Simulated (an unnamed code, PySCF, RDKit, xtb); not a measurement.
**Solving CH5AlCl2Si, step by step**

Given the formula CH5AlCl2Si and nothing else, which arrangement of the atoms is the most stable in the gas at 298.15 K, and what are its properties?

The funnel: GFN2-xTB relaxations, single points with a density functional, relaxations at B3LYP-D3(BJ)/def2-SVP, harmonic vibrations, and a last energy at a higher level. All values are calculated.

7 further runs of the same task are left out: 7 set aside as unsound or not needed.

### Step 1. Candidates

A program enumerates the bonding patterns with one Lewis structure each (two rings at most, one unusual centre or charged pair), with their diastereomers. That gives 29 candidates.

Candidates are built by distance geometry, with a force field where one applies, in up to four conformers (letters a to d). 3 starts with atoms placed at random are added, to find patterns that the rules miss.

### Step 2. Cheap relaxation of all starts

All 73 starts are relaxed the same way. One of them, c735c (enumerated, embedded by distance geometry and UFF), in full:

The input, start.xyz:

```xyz
10
c735c
C     -0.796660    -1.950812     0.469019
Al     1.135832    -1.614504     0.046742
Cl    -1.584411    -0.447743     0.921186
Cl     2.417150    -0.790712     1.633419
Si    -1.634215    -2.704166    -1.064453
H     -1.493135    -1.707759    -2.151138
H     -3.031999    -2.960617    -0.789792
H     -0.957754    -3.929136    -1.464218
H     -0.850038    -2.753766     1.220581
H      1.723970    -1.965255    -1.394366
```

The run is started by

```sh
$ xtb start.xyz --gfn 2 --opt
```

The program printed (excerpt; [...] marks lines left out):

```text
* xtb version 6.7.1
[...]
          :  # basis functions                  49          :
[...]
          :  # electrons                        30          :
[...]
          :  Hamiltonian                  GFN2-xTB          :
[...]
          :  net charge                          0          :
          :  unpaired electrons                  0          :
[...]
   *** convergence criteria satisfied after 16 iterations ***
[...]
   *** GEOMETRY OPTIMIZATION CONVERGED AFTER 26 ITERATIONS ***
[...]
   *** convergence criteria satisfied after 3 iterations ***
[...]
         ::                     SUMMARY                     ::
         :::::::::::::::::::::::::::::::::::::::::::::::::::::
         :: total energy             -16.660639658987 Eh    ::
         :: gradient norm              0.000231989653 Eh/a0 ::
         :: HOMO-LUMO gap              4.529327838867 eV    ::
         ::.................................................::
         :: SCC energy               -16.749022737953 Eh    ::
         :: -> isotropic ES            0.045274492502 Eh    ::
         :: -> anisotropic ES          0.003853540997 Eh    ::
         :: -> anisotropic XC          0.000557553130 Eh    ::
         :: -> dispersion             -0.008337022522 Eh    ::
         :: repulsion energy           0.088383078967 Eh    ::
         :: add. restraining           0.000000000000 Eh    ::
         :: total charge               0.000000000000 e     ::
         :::::::::::::::::::::::::::::::::::::::::::::::::::::
[...]
        15        2.0000           -0.3859442             -10.5021 (HOMO)
        16                         -0.2194945              -5.9727 (LUMO)
[...]
          | TOTAL ENERGY              -16.660639658987 Eh   |
          | GRADIENT NORM               0.000231989653 Eh/α |
          | HOMO-LUMO GAP               4.529327838867 eV   |
           -------------------------------------------------
[...]
```

### Step 3. What the search left

73 of the 73 relaxations converged; 16 ended on a minimum already found. 57 distinct structures remain, the lowest 22 here:

```csv
label,start,SMILES after,spin,energy (kcal/mol),note
c385b,drawn,[CH3][SiH][AlH]([Cl])[Cl] ‡,singlet,0.0,bonds changed
c385c,drawn,[CH3][SiH][AlH]([Cl])[Cl] ‡,singlet,0.0,bonds changed
c198a,drawn,C[SiH2][Al]([Cl])[Cl],singlet,0.4,
c385a,drawn,[CH3][SiH][AlH]([Cl])[Cl] ‡,singlet,0.6,bonds changed
c741a,drawn,[CH3][SiH][AlH]([Cl])[Cl] ‡,singlet,0.6,
c083a,drawn,[Cl][AlH]1[CH2][SiH2][Cl]1 ‡,singlet,2.5,bonds changed
c226b,drawn,[SiH3][CH2][Al]([Cl])[Cl],singlet,3.1,
c226a,drawn,[SiH3][CH2][Al]([Cl])[Cl],singlet,3.3,
c849a,drawn,[SiH3][CH2][Al]([Cl])[Cl],singlet,3.3,bonds changed
c214a,drawn,[CH3][Si]1[Cl][AlH2]1[Cl] ‡,singlet,10.0,bonds changed
c615b,drawn,[CH3][Si]([Cl])[AlH2][Cl] ‡,singlet,12.0,
c998a,drawn,[CH3][Al]([SiH2])([Cl])[Cl] ‡,singlet,15.3,
c083b,drawn,[Cl][AlH][CH2][SiH2]Cl,singlet,15.3,
c205a,drawn,[CH3][Al]([Cl])[SiH2]Cl,singlet,21.3,
c205b,drawn,[CH3][Al]([Cl])[SiH2]Cl,singlet,22.2,
c756b,drawn,[Cl][SiH]1[CH2][AlH2][Cl]1 ‡,singlet,22.9,bonds changed
c451b,drawn,[CH3][AlH]([Cl])[SiH][Cl] ‡,singlet,24.3,
c324c,drawn,[CH3][AlH]([Cl])[SiH][Cl] ‡,singlet,24.6,bonds changed
c324a,drawn,[CH3][AlH]([Cl])[SiH][Cl] ‡,singlet,25.0,bonds changed
c451c,drawn,[CH3][AlH]([Cl])[SiH][Cl] ‡,singlet,25.2,
c543c,drawn,[Cl][AlH]1[SiH2][CH2][Cl]1 ‡,singlet,35.0,bonds changed
c453b,drawn,[CH3][AlH2]1[Cl][Si]1[Cl] ‡,singlet,36.6,bonds changed
```

‡ marks the bonded skeleton alone, with all bonds drawn single: no Lewis structure was assigned that passes a check against the bond lengths.

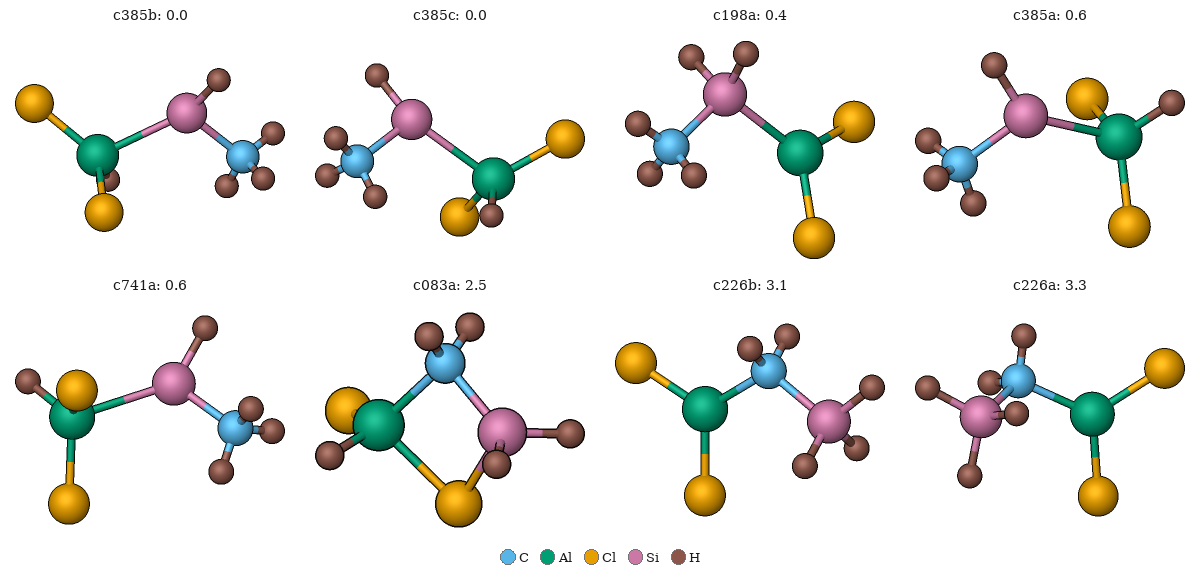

The 8 lowest minima that did not fall apart, with their GFN2-xTB energies in kcal/mol.

### Step 4. Second filter: single points

A choice of the minima (the low ones first, few conformers of a pattern, up to a cap) and the lowest that fell apart get a single point at r2SCAN-D4/def2-SVP on the tight-binding geometry, and one at HF/STO-3G for comparison. The lowest singlets are also tried as triplets at the same geometry (label ending in t). Within 40 kcal/mol but not screened, among others: c385a, c741a, c849a, c214a, c324a, c451c, c453b, c453a, c735c. The first, c385b:

The input, input.yaml:

```yaml
crystal:
  periodic: [false, false, false]
  atoms:
    - {symbol: C, position_ang: [-0.121403, -0.750692, -0.121373]}
    - {symbol: Al, position_ang: [-0.896388, 1.405679, -2.930217]}
    - {symbol: Cl, position_ang: [-1.518827, 2.812557, -1.546425]}
    - {symbol: Cl, position_ang: [-0.100889, 2.081954, -4.688320]}
    - {symbol: Si, position_ang: [0.786493, 0.362446, -1.373109]}
    - {symbol: H, position_ang: [-0.163639, -0.283194, 0.860490]}
    - {symbol: H, position_ang: [-1.145334, -0.930013, -0.443308]}
    - {symbol: H, position_ang: [0.365003, -1.716456, -0.003504]}
    - {symbol: H, position_ang: [2.087482, 0.510919, -0.660104]}
    - {symbol: H, position_ang: [-1.936242, 0.261917, -3.097935]}
basis:
  gaussian:
    orbitals: def2-SVP
magnetization:
  spin_polarized: false
  initial_magnetization: 0
hamiltonian:
  xc: r2scan
  dispersion: d4
scf:
  lower_state_search: "off"
```

The run is started by

```sh
$ dft run input.yaml --threads 2 --pin off --max-ram 4350MiB --events-out events.jsonl --progress --plain --runs-dir runs
```

The program printed (excerpt; [...] marks lines left out):

```text
Warning: RAYON_NUM_THREADS=2 ignored (pool sized by the plan → 2); use --threads N
Functional definition: r2SCAN
  name "r2SCAN"
[...]
1227 factors; their error is unknown
[...]
mean field -40623.91819825 eV, -1492.9014579049 hartree, gradient 8.9e-6 eV, S^2 0.000000; 0 other end points of the search recorded, 0 dependent functions left out
reference -40623.91820982 eV, -1492.9014583300 hartree; 36, 36 occupied and 75, 75 virtual orbitals, 1227 factors
Total energy: -40623.98986148 eV, -1492.9040914801 hartree
Checks for a lower state left out: stability, starts, cluster_reference, orbital_swaps, neighbouring_geometries, increment
```

It took 1.9 s on 2 threads of Arm Neoverse V2, shared host.

Relative energies in kcal/mol, each column from its lowest structure that stays in one piece:

```csv
label,SMILES,spin,GFN2-xTB,HF/STO-3G,r2SCAN-D4/def2-SVP
c226a,[SiH3][CH2][Al]([Cl])[Cl],singlet,3.3,0.0,0.0
c226b,[SiH3][CH2][Al]([Cl])[Cl],singlet,3.1,0.2,0.4
c198a,C[SiH2][Al]([Cl])[Cl],singlet,0.4,0.5,1.7
c083a,[Cl][AlH]1[CH2][SiH2][Cl]1 ‡,singlet,2.5,20.9,16.6
c083b,[Cl][AlH][CH2][SiH2]Cl,singlet,15.3,26.4,19.9
c205a,[CH3][Al]([Cl])[SiH2]Cl,singlet,21.3,22.1,21.1
c205b,[CH3][Al]([Cl])[SiH2]Cl,singlet,22.2,22.8,22.1
c756b,[Cl][SiH]1[CH2][AlH2][Cl]1 ‡,singlet,22.9,57.6,35.1
c385c,[CH3][SiH][AlH]([Cl])[Cl] ‡,singlet,0.0,42.9,40.9
c385b,[CH3][SiH][AlH]([Cl])[Cl] ‡,singlet,0.0,42.4,41.0
c998a,[CH3][Al]([SiH2])([Cl])[Cl] ‡,singlet,15.3,41.9,42.9
c615b,[CH3][Si]([Cl])[AlH2][Cl] ‡,singlet,12.0,71.4,53.6
c451b,[CH3][AlH]([Cl])[SiH][Cl] ‡,singlet,24.3,72.8,56.2
c324c,[CH3][AlH]([Cl])[SiH][Cl] ‡,singlet,24.6,70.3,59.3
c543c,[Cl][AlH]1[SiH2][CH2][Cl]1 ‡,singlet,35.0,71.7,61.7
c198at,C[SiH2][Al]([Cl])[Cl],triplet,–,–,100.2
c226at,[SiH3][CH2][Al]([Cl])[Cl],triplet,–,–,132.8
```

‡ marks the bonded skeleton alone, with all bonds drawn single: no Lewis structure was assigned that passes a check against the bond lengths.

Measured from c226a, GFN2-xTB misplaces c615b by 45 kcal/mol against r2SCAN-D4/def2-SVP, so minima dropped on its energies alone could hide the lowest isomer.

### Step 5. A second chance for lost patterns

Some ordinary bonding patterns rearranged or fell apart under GFN2-xTB. Their starts are relaxed at r2SCAN-D4/def2-SVP instead (label ending in r). The first, c087ar:

The input, input.yaml:

```yaml
crystal:
  periodic: [false, false, false]
  atoms:
    - symbol: C
      position_ang: [0.111810, -0.368890, 0.576109]
    - symbol: Al
      position_ang: [-1.454703, -0.728890, -0.529503]
    - symbol: Cl
      position_ang: [0.109504, -1.490382, 1.958337]
    - symbol: Cl
      position_ang: [-0.028501, 1.309954, 1.208347]
    - symbol: Si
      position_ang: [1.659177, -0.520625, -0.400915]
    - symbol: H
      position_ang: [-2.444007, -1.928286, -0.202533]
    - symbol: H
      position_ang: [-1.714728, 0.181108, -1.872574]
    - symbol: H
      position_ang: [1.643544, 0.432937, -1.546877]
    - symbol: H
      position_ang: [2.814343, -0.282263, 0.475416]
    - symbol: H
      position_ang: [1.737300, -1.934421, -0.944150]
basis:
  gaussian:
    orbitals: def2-SVP
magnetization:
  spin_polarized: false
hamiltonian:
  xc: r2scan
  dispersion: d4
scf:
  lower_state_search: off
relax:
  f_tol: 0.01
```

The run is started by

```sh
$ dft run input.yaml --threads 2 --pin off --max-ram 4350MiB --events-out events.jsonl --progress --plain --runs-dir runs
```

The program printed (excerpt; [...] marks lines left out):

```text
Warning: RAYON_NUM_THREADS=2 ignored (pool sized by the plan → 2); use --threads N
[...]
[... 2 set-up lines as earlier in the session ...]
[...]
1227 factors; their error is unknown
[...]
mean field -40620.47676305 eV, -1492.7749874942 hartree, gradient 5.4e-6 eV, S^2 0.000000; 0 other end points of the search recorded, 0 dependent functions left out
[...]
reference -40620.47677479 eV, -1492.7749879256 hartree; 36, 36 occupied and 75, 75 virtual orbitals, 1227 factors
[...]
Atom 6 at    -1.621001    -0.010277    -1.956219 Å, force     0.000469    -0.000796     0.000779 eV/Å
Atom 7 at     1.674124     0.451811    -1.528527 Å, force    -0.000011     0.001439    -0.002194 eV/Å
Atom 8 at     2.811904    -0.010664     0.596609 Å, force     0.000778     0.000943     0.001139 eV/Å
Atom 9 at     2.293987    -1.841904    -0.939037 Å, force     0.001249    -0.000907    -0.000341 eV/Å
Dipole moment:     0.218328    -0.037583    -0.107544 e Å
Checks for a lower state left out: stability, starts, cluster_reference, orbital_swaps, neighbouring_geometries, increment
```

Wall time 33 s (2 threads of Arm Neoverse V2, shared host).

Energies at r2SCAN-D4/def2-SVP after that relaxation, from the lowest structure of the screen (which was not relaxed at this level):

```csv
label,SMILES,spin,energy (kcal/mol)
c087ar,[SiH3][C]1([Cl])[AlH2][Cl]1 ‡,singlet,110.9
c192ar,[Cl][SiH2][AlH]1[CH2][Cl]1 ‡,singlet,72.4
c214ar,[CH3][Si]1([Cl])[AlH2][Cl]1 ‡,singlet,33.4
```

‡ marks the bonded skeleton alone, with all bonds drawn single: no Lewis structure was assigned that passes a check against the bond lengths.

### Step 6. Third filter: density-functional geometries

5 candidates are relaxed at B3LYP-D3(BJ)/def2-SVP (chosen among the lowest in one piece). The first, c226a:

The input, input.yaml:

```yaml
crystal:
  periodic: [false, false, false]
  atoms:
    - {symbol: C, position_ang: [-0.121912, 1.839268, -0.116581]}
    - {symbol: Al, position_ang: [-0.392211, -0.060601, -0.635040]}
    - {symbol: Cl, position_ang: [0.262228, -0.780465, -2.423568]}
    - {symbol: Cl, position_ang: [-1.326391, -1.358092, 0.624406]}
    - {symbol: Si, position_ang: [0.911877, 2.080104, 1.468264]}
    - {symbol: H, position_ang: [2.241760, 1.490205, 1.277135]}
    - {symbol: H, position_ang: [0.248248, 1.444903, 2.608531]}
    - {symbol: H, position_ang: [1.054197, 3.516615, 1.733437]}
    - {symbol: H, position_ang: [0.351232, 2.377196, -0.943434]}
    - {symbol: H, position_ang: [-1.093255, 2.316595, 0.049991]}
basis:
  gaussian:
    orbitals: def2-SVP
hamiltonian:
  xc: {name: B3LYP}
  dispersion: d3bj
scf:
  lower_state_search: "off"
relax:
  f_tol: 0.003
```

The run is started by

```sh
$ dft run input.yaml --threads 2 --pin off --max-ram 4350MiB --events-out events.jsonl --progress --plain --runs-dir runs
```

The program printed (excerpt; [...] marks lines left out):

```text
Warning: RAYON_NUM_THREADS=2 ignored (pool sized by the plan → 2); use --threads N
[...]
Functional definition: B3LYP
  name "B3LYP"
[...]
1116 factors; integrals over basis functions are off by at most 6.3e-4 eV
[...]
mean field -40631.17254423 eV, -1493.1680502024 hartree, gradient 1.6e-6 eV, S^2 0.000000; 0 other end points of the search recorded, 0 dependent functions left out
[...]
Atom 6 at     0.538884     1.339445     2.579493 Å, force     0.000105    -0.000081    -0.000405 eV/Å
Atom 7 at     1.096065     3.542788     1.733631 Å, force    -0.000247    -0.000570    -0.000086 eV/Å
Atom 8 at     0.120573     2.407650    -0.914867 Å, force     0.000141     0.000537    -0.000735 eV/Å
Atom 9 at    -1.211936     2.214243     0.261064 Å, force    -0.000197     0.000458    -0.000086 eV/Å
Dipole moment:    -0.050087     0.397468     0.008569 e Å
Checks for a lower state left out: stability, starts, cluster_reference, orbital_swaps, neighbouring_geometries, increment
```

Run time: 37 s. Hardware: 2 threads of Arm Neoverse V2, shared host.

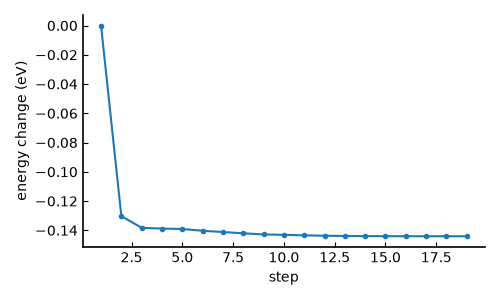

Energy along the run, all evaluated steps.

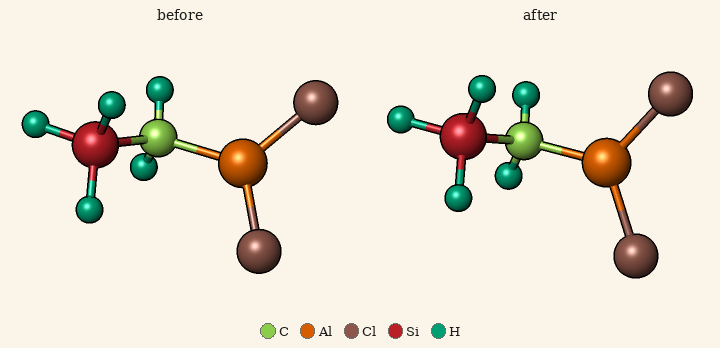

Before and after, at one scale.

After the run. Bond lengths: C1–Al2 1.931 Å, Al2–Cl3 2.102 Å, Al2–Cl4 2.102 Å, C1–Si5 1.888 Å, Si5–H6 1.493 Å, Si5–H7 1.493 Å, Si5–H8 1.492 Å, C1–H9 1.104 Å, C1–H10 1.104 Å. Some angles: C1–Al2–Cl3 121.4°, C1–Al2–Cl4 121.4°, Cl3–Al2–Cl4 117.2°, Al2–C1–Si5 114.6°, Al2–C1–H9 108.7°, Al2–C1–H10 108.7°, Si5–C1–H9 108.3°, Si5–C1–H10 108.3°, C1–Si5–H6 109.8°, C1–Si5–H7 109.8°.

[end of part 1 of 3]
